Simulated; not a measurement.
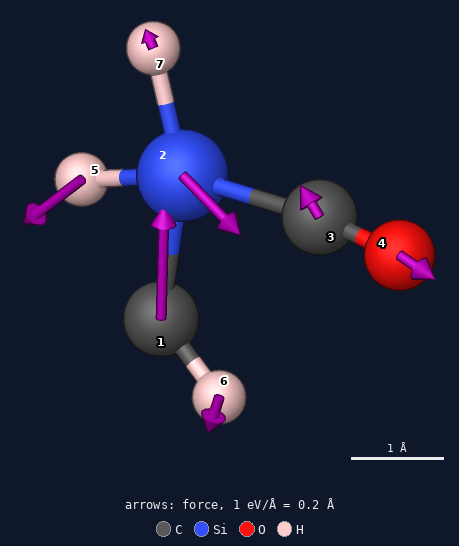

Starting geometry of C2H3OSi (charge +1) with the computed forces as purple arrows. The picture is a ball-and-stick view, seen from a free direction.

The run was meant to prepare an end point of a later path (hydrogen shift) calculation, from a guessed geometry; whether the relaxed structure still is that end point isn't judged here.

Level of theory: RKS PBE-D4/def2-SVP.

Input file:
```yaml
crystal:
  periodic: [false, false, false]
  atoms:
    - { symbol: C, position_ang: [-0.65258, 1.00652, -0.3664] }
    - { symbol: Si, position_ang: [0.65361, 0.26718, 0.55528] }
    - { symbol: C, position_ang: [0.34493, -1.53002, 0.04798] }
    - { symbol: O, position_ang: [0.04338, -2.53518, -0.34089] }
    - { symbol: H, position_ang: [0.56544, 1.69782, 0.69347] }
    - { symbol: H, position_ang: [-1.33082, 0.43091, -0.9867] }
    - { symbol: H, position_ang: [1.78465, 0.28868, 1.45201] }
total_charge: 1
basis:
  gaussian: { orbitals: def2-SVP }
hamiltonian:
  xc: pbe
  dispersion: d4
relax:
  f_tol: 0.02
  max_steps: 50
output:
  orbitals: {}
```

Run as
```bash
dft run input.yaml --threads 1 --pin off --max-ram 2048MiB --backend cpu --events-out ev --progress --plain --runs-dir out
```

> What follows when this structure is relaxed?

It isn't relaxed: the largest force vector, on C1, is 6.73 eV/Å. The final displacements follow the starting forces only in part (cosine between the two patterns 0.52). The largest move after the best rigid fit is that of H5, 1.16 Å. By element the largest moves are H 1.16 Å, C 0.43 Å, Si 0.29 Å, O 0.21 Å. Near-neighbour distances that change, for instance: Si2–H5 1.440 → 2.493 Å, C1–H5 1.756 → 1.105 Å, Si2–H7 1.444 → 1.481 Å, C1–Si2 1.761 → 1.728 Å. New bonds form: C1–H5 (1.76 → 1.11 Å). Bonds break: Si2–H5 (1.44 → 2.49 Å). Bond angles that change, for instance: C1–Si2–H7 154.1° → 141.8°, C1–Si2–C3 97.9° → 107.1°, Si2–C3–O4 171.8° → 177.9°. Over 11 geometry steps the energy falls by 570.2 kJ/mol. The largest force component goes from 5.2 to 0.016 eV/Å. The run took about 40 core-seconds on a shared host.
